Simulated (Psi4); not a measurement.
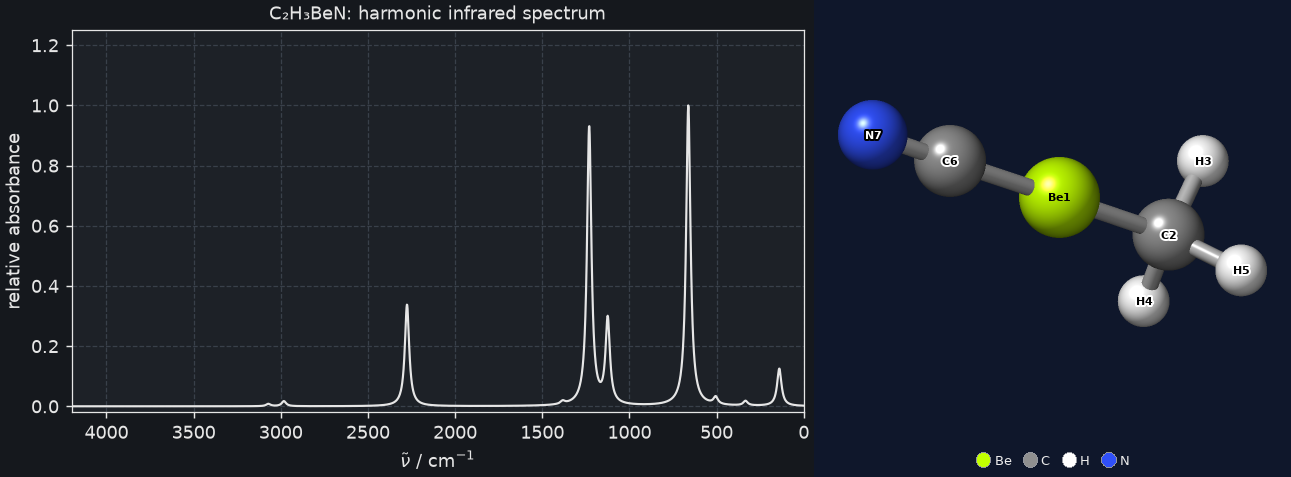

Infrared spectrum of C₂H₃BeN (BeMe(CN)), SMILES [CH3][Be][C]#N, singlet. Unscaled harmonic wavenumbers and double-harmonic intensities, SVWN-RPA/6-31G(d,p) in Psi4, at a geometry relaxed at this level, isolated molecule. Modes within 2 cm⁻¹ of each other count as one line, with their intensities summed. Lorentzian lines of 30 cm⁻¹ full width. Close modes add up in the curve.

**Which is the highest mode?**

3071.4 cm⁻¹ (1.7 km/mol), a very weak line.

**Which lines are the most intense?**

662.3 cm⁻¹ (220.5 km/mol), 1230.9 cm⁻¹ (204.7 km/mol) and 2276.0 cm⁻¹ (74.6 km/mol).

**List the modes.**

| cm⁻¹ | km/mol |
| --- | --- |
| 140.3 (×2) | 27.5 |
| 334.3 (×2) | 3.4 |
| 505.3 | 5.3 |
| 662.3 (×2) | 220.5 |
| 1124.7 | 62.2 |
| 1230.9 | 204.7 |
| 1382.7 (×2) | 2.2 |
| 2276.0 | 74.6 |
| 2982.2 | 3.7 |
| 3071.4 (×2) | 1.7 |

Caveats: double-zeta basis.

Run time: the Psi4 run behind this (7 atoms in its input) took 36 s of wall time on one thread of Intel Xeon 6975P-C (Granite Rapids). The host was shared with other jobs, which can slow a run.
